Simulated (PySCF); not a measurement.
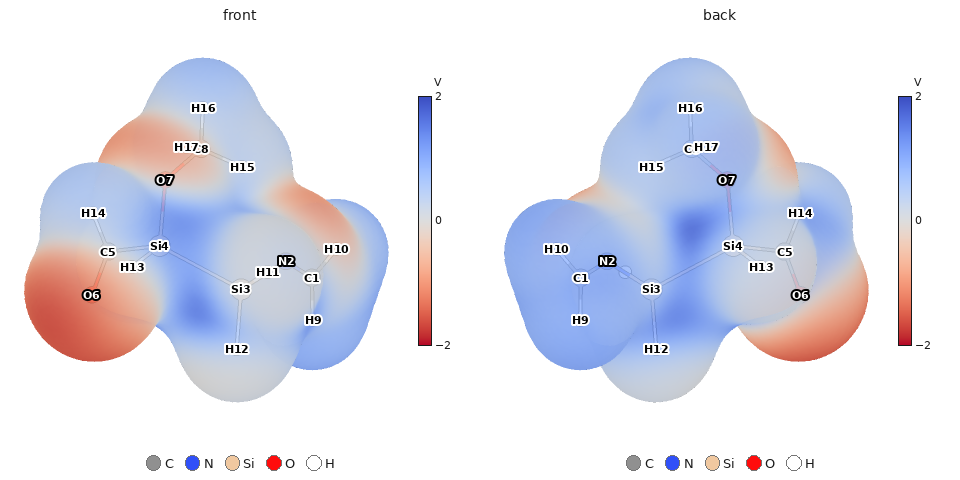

C₃H₉NO₂Si₂. The electrostatic potential painted on the density surface at 0.002 e/bohr³, seen from the front and from behind; red is negative and blue positive.

Geometry: GFN2-xTB.

The calculation used PySCF, B3LYP/def2-SVPD, SCF density, gas phase.

The calculation's input:

```
{"job": {"kind": "uv", "xc": "B3LYP", "basis": "def2-SVPD", "nstates": 8, "ntriplets": 3}, "charge": 0, "multiplicity": 1}
C      2.426897     1.635438    -0.772768
N      1.768861     0.893352    -0.012784
Si     1.433310    -0.791467     0.095833
Si    -0.831831    -0.900421    -0.362790
C     -1.607881    -2.542777     0.209999
O     -1.234071    -3.616479    -0.192345
O     -1.715142     0.135940     0.523229
C     -1.560545     1.519641     0.651549
H      3.036030     1.286233    -1.609804
H      2.415328     2.711119    -0.611538
H      1.800146    -1.027098     1.497351
H      2.238780    -1.683759    -0.752088
H     -1.164445    -0.756683    -1.793874
H     -2.431652    -2.501217     0.953984
H     -0.505731     1.783142     0.749133
H     -2.104428     1.839741     1.540621
H     -1.970625     2.027323    -0.224434
```

Command:

```sh
OMP_NUM_THREADS=1 python probes_run.py task.json out
```

Q: Describe the electrostatic potential map.

A: The most negative region (about −1.6 V, or −37 kcal/mol for a unit charge) lies over O6, the most positive (about +1.4 V, or +32 kcal/mol for a unit charge) over Si3 and Si4. O6 is a likely acceptor of a hydrogen bond.

Q: How polar is the molecule by this calculation?

A: Its dipole moment is 3.80 D.

The TDDFT B3LYP/def2-SVPD run behind this (17 atoms in its input) took 74 s (wall time) on one thread of Arm Neoverse V1, with a peak memory of 1 GiB. The host was shared, so the time is rough.
